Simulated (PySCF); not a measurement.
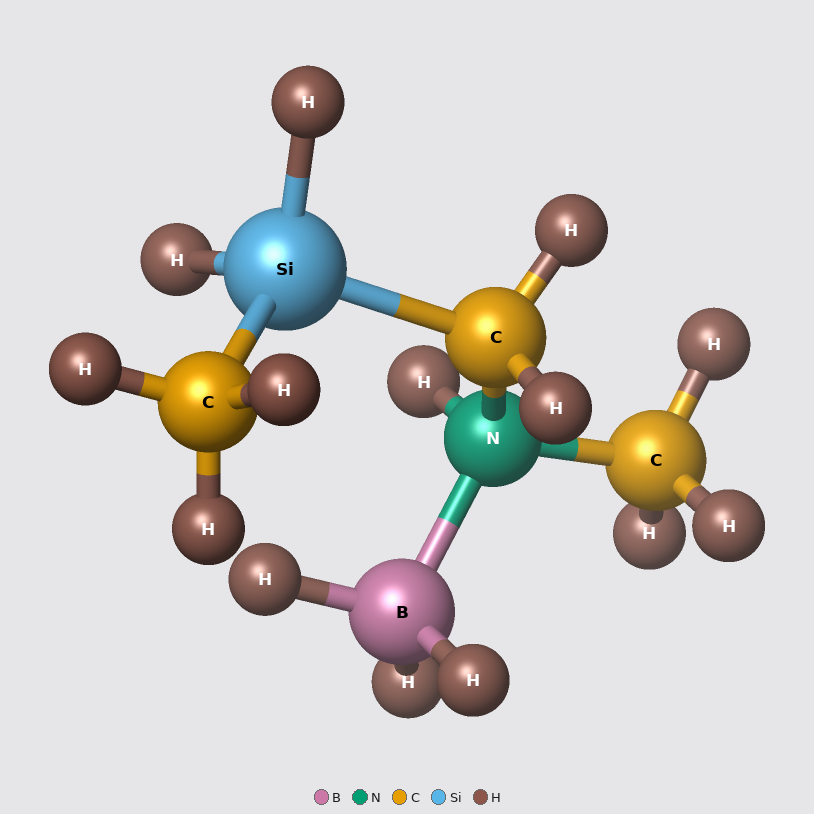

The geometry was computed by an optimisation with GFN2-xTB. No frequency run is at hand to confirm it as a minimum. Properties computed with B3LYP/def2-SVPD, gas phase (PySCF 2.14.0). Excitations: vertical, linear response.

> What is the brightest of the 8 lowest singlets?

7.34 eV.

> Give the dipole moment at this level.

4.11 D.

> Give the HOMO energy (Kohn–Sham orbital) at this level.

−7.60 eV.

> What is the lowest vertical singlet excitation?

6.60 eV.

The geometry is semi-empirical. Around B, Si such bond lengths and angles can be off by a tenth of an ångström or more and by several degrees, and values that hang on the shape move with them.

Run time: the TDDFT B3LYP/def2-SVPD run behind this (20 atoms in its input) took 84 s on one thread of Arm Neoverse N1, with a peak memory of 1 GiB. The host was shared with other jobs, which can slow a run.
